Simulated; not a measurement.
## Run report: S$_{2}$O, geometry relaxation

The run: geometry relaxation of S$_{2}$O (Disulfur monoxide), SMILES O=S=S. Method and program: HF/cc-pVTZ, RHF.

The geometry comes from this level: PBE0-D4/def2-TZVP. Figures and captions count atoms from 1; the log counts them from 0 in places.

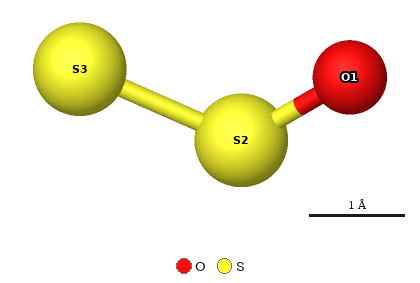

Figure 1. The starting structure (ball-and-stick view, seen at a tilt; atoms are numbered from 1 in the order of the input).

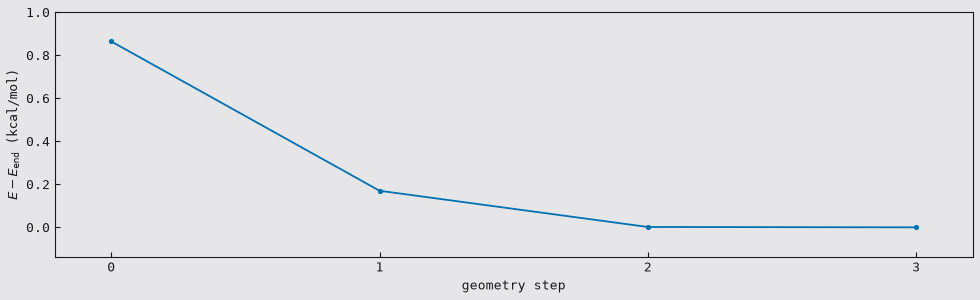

Figure 2. Progress of the relaxation, step by step (the first geometry is step 0 here and step 1 in the log).

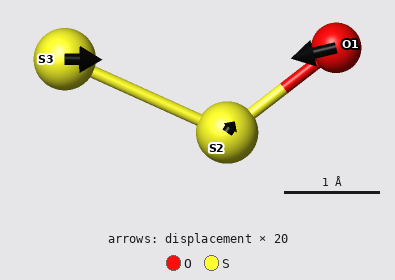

Figure 3. The starting structure with the displacements as black arrows, magnified 20 times (ball-and-stick view, seen at a tilt). The two geometries are laid on each other by the best rigid fit. The largest move after the best rigid fit is that of O1, 0.025 Å. Largest moves by element: O 0.025 Å, S 0.020 Å. Distances before and after: O1–S2 1.453 → 1.424 Å, S2–S3 1.880 → 1.863 Å. Over 3 geometry steps the energy falls by 0.86 kcal/mol. Largest force component: 2 eV/Å at the start, 0.0015 eV/Å at the end. (Atoms are counted from 1 in the order of the input.)

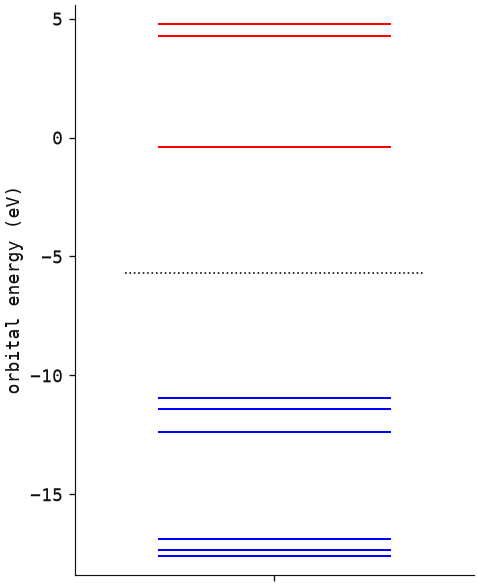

Figure 4. Orbital energies near the frontier; the dotted line parts filled from empty levels, and levels within 0.02 eV of each other stand side by side. Highest filled −10.95 eV, lowest empty −0.40 eV, 10.55 eV apart.

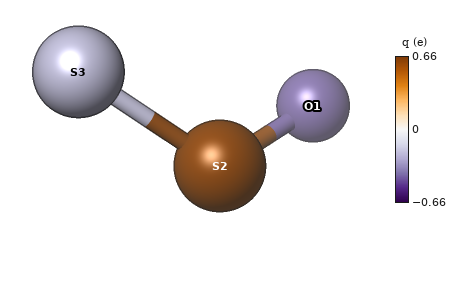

Figure 5. Mulliken charges, as the colour of each atom (ball-and-stick view, seen at a tilt; atoms are numbered from 1 in the order of the input). By element: O −0.43 and S −0.19 to +0.62 e.

The input that produced these results follows, with the program's output.

The input:
```yaml
crystal:
  periodic: [false, false, false]
  atoms:
    - symbol: O
      position_ang: [0.451630, 1.204020, 0.493170]
    - symbol: S
      position_ang: [0.529120, -0.205510, 0.148940]
    - symbol: S
      position_ang: [-0.980740, -0.998510, -0.642110]
basis:
  gaussian:
    orbitals: cc-pVTZ
relax:
  f_tol: 0.002
output: {orbitals: {seedname: orbitals}}
hamiltonian:
  xc: hf
```

Launch command:
```bash
dft run molecule.yaml --threads 1 --pin off --max-ram 3480MiB --events-out events.jsonl --progress --plain --runs-dir runs
```

The program's output:
```
The last accepted step is kept in runs//last_step.txt (removed where the run ends without a failure and the disk answers)
Functional definition: HF
  name "HF"
  exchange = exact_x
  correlation = 0
652 factors; integrals over basis functions are off by at most 2.4e-4 eV
mean field evaluation 1: about -23668.7346 eV, gradient 3.8e1 eV
mean field evaluation 2: about -23669.0296 eV, gradient 3.9e1 eV
mean field evaluation 4: about -23671.9795 eV, gradient 3.8e0 eV
mean field evaluation 8: about -23672.0491 eV, gradient 5.2e-1 eV
mean field evaluation 16: about -23645.3502 eV, gradient 4.4e1 eV
mean field -23672.05106033 eV, -869.9318309748 hartree, gradient 8.8e-5 eV, S^2 0.000000; 0 other end points of the search recorded, 0 dependent functions left out
the calculation of the forces begins
reference -23672.05106033 eV, -869.9318309748 hartree; 20, 20 occupied and 78, 78 virtual orbitals, 652 factors
relax step   1: F+E_penalty+E_count = -23672.05106033 eV  Δ(F+E_penalty+E_count) = +0.000e0 eV  max|allowed force component| = 2.003e0 eV/Å  Δτ_max = 0.0000 Å  (51 SCF iters, accepted)
these checks for a lower state are left out or cut short: starts, cluster_reference, orbital_swaps, neighbouring_geometries, increment
652 factors; integrals over basis functions are off by at most 2.5e-4 eV
mean field -23672.08117336 eV, -869.9329376081 hartree, gradient 2.6e-5 eV, S^2 0.000000; 0 other end points of the search recorded, 0 dependent functions left out
the calculation of the forces begins
reference -23672.08117336 eV, -869.9329376081 hartree; 20, 20 occupied and 78, 78 virtual orbitals, 652 factors
relax step   2: F+E_penalty+E_count = -23672.08117336 eV  Δ(F+E_penalty+E_count) = -3.011e-2 eV  max|allowed force component| = 1.029e0 eV/Å  Δτ_max = 0.0217 Å  (54 SCF iters, accepted)
these checks for a lower state are left out or cut short: starts, cluster_reference, orbital_swaps, neighbouring_geometries, increment
652 factors; integrals over basis functions are off by at most 2.8e-4 eV
mean field evaluation 32: about -23672.0883 eV, gradient 1.0e-2 eV
mean field -23672.08847682 eV, -869.9332060054 hartree, gradient 2.6e-5 eV, S^2 0.000000; 0 other end points of the search recorded, 0 dependent functions left out
the calculation of the forces begins
reference -23672.08847682 eV, -869.9332060054 hartree; 20, 20 occupied and 78, 78 virtual orbitals, 652 factors
relax step   3: F+E_penalty+E_count = -23672.08847682 eV  Δ(F+E_penalty+E_count) = -7.303e-3 eV  max|allowed force component| = 6.362e-2 eV/Å  Δτ_max = 0.0072 Å  (54 SCF iters, accepted)
these checks for a lower state are left out or cut short: starts, cluster_reference, orbital_swaps, neighbouring_geometries, increment
652 factors; integrals over basis functions are off by at most 2.8e-4 eV
mean field -23672.08854822 eV, -869.9332086293 hartree, gradient 2.6e-5 eV, S^2 0.000000; 0 other end points of the search recorded, 0 dependent functions left out
the calculation of the forces begins
reference -23672.08854822 eV, -869.9332086293 hartree; 20, 20 occupied and 78, 78 virtual orbitals, 652 factors
relax step   4: F+E_penalty+E_count = -23672.08854822 eV  Δ(F+E_penalty+E_count) = -7.140e-5 eV  max|allowed force component| = 1.479e-3 eV/Å  Δτ_max = 0.0013 Å  (54 SCF iters, accepted)
652 factors; integrals over basis functions are off by at most 2.8e-4 eV
mean field evaluation 64: about -23672.0727 eV, gradient 3.8e-1 eV
mean field -23672.08854822 eV, -869.9332086293 hartree, gradient 2.6e-5 eV, S^2 0.000000; 1 other end points of the search recorded, 0 dependent functions left out
the calculation of the forces begins
reference -23672.08854822 eV, -869.9332086293 hartree; 20, 20 occupied and 78, 78 virtual orbitals, 652 factors
Total energy: -23672.08854822 eV, -869.9332086293 hartree
Atom 0 at     0.443265     1.182685     0.484292 Å, force     0.000570     0.001479     0.000612 eV/Å
Atom 1 at     0.526696    -0.198790     0.149791 Å, force     0.000486    -0.000316     0.000103 eV/Å
Atom 2 at    -0.969952    -0.983895    -0.634083 Å, force    -0.001056    -0.001163    -0.000715 eV/Å
Dipole moment:     0.141748    -0.328735    -0.032723 e Å
```

Trajectory as extended XYZ (Å, eV, eV/Å), 4 frames, from step=1 to step=4:
```
3
Properties=species:S:1:pos:R:3:forces:R:3 step=1 energy=-23672.05106
O     0.4516    1.2040    0.4932    0.0204  -2.0033  -0.5237
S     0.5291   -0.2055    0.1489   -0.5396   1.6469   0.2295
S    -0.9807   -0.9985   -0.6421    0.5192   0.3564   0.2942
3
Properties=species:S:1:pos:R:3:forces:R:3 step=2 energy=-23672.08117
O     0.4412    1.1886    0.4851    0.0956  -0.9554  -0.2168
S     0.5283   -0.2065    0.1484   -0.0186   1.0288   0.2659
S    -0.9695   -0.9822   -0.6334   -0.0771  -0.0734  -0.0491
3
Properties=species:S:1:pos:R:3:forces:R:3 step=3 energy=-23672.08848
O     0.4426    1.1825    0.4840    0.0107  -0.0300  -0.0038
S     0.5266   -0.1995    0.1496    0.0378   0.0636   0.0314
S    -0.9692   -0.9829   -0.6335   -0.0485  -0.0337  -0.0276
3
Properties=species:S:1:pos:R:3:forces:R:3 step=4 energy=-23672.08855
O     0.4433    1.1827    0.4843    0.0006   0.0015   0.0006
S     0.5267   -0.1988    0.1498    0.0005  -0.0003   0.0001
S    -0.9700   -0.9839   -0.6341   -0.0011  -0.0012  -0.0007
```

Summary:

| quantity | value |
| --- | --- |
| outcome | converged |
| total energy | −869.933209 hartree |
| basis functions | 98 |
| largest force | 0.002 eV/Å |
| SCF solution under orbital rotations | stable |
| HOMO | −10.95 eV |
| LUMO | −0.40 eV |
| dipole moment | 1.73 D |
| hardware | 1 thread of Arm Neoverse V2, 24 GiB of memory available, shared host |
| wall time | 6.9 s |
| peak memory | 0.14 GiB |
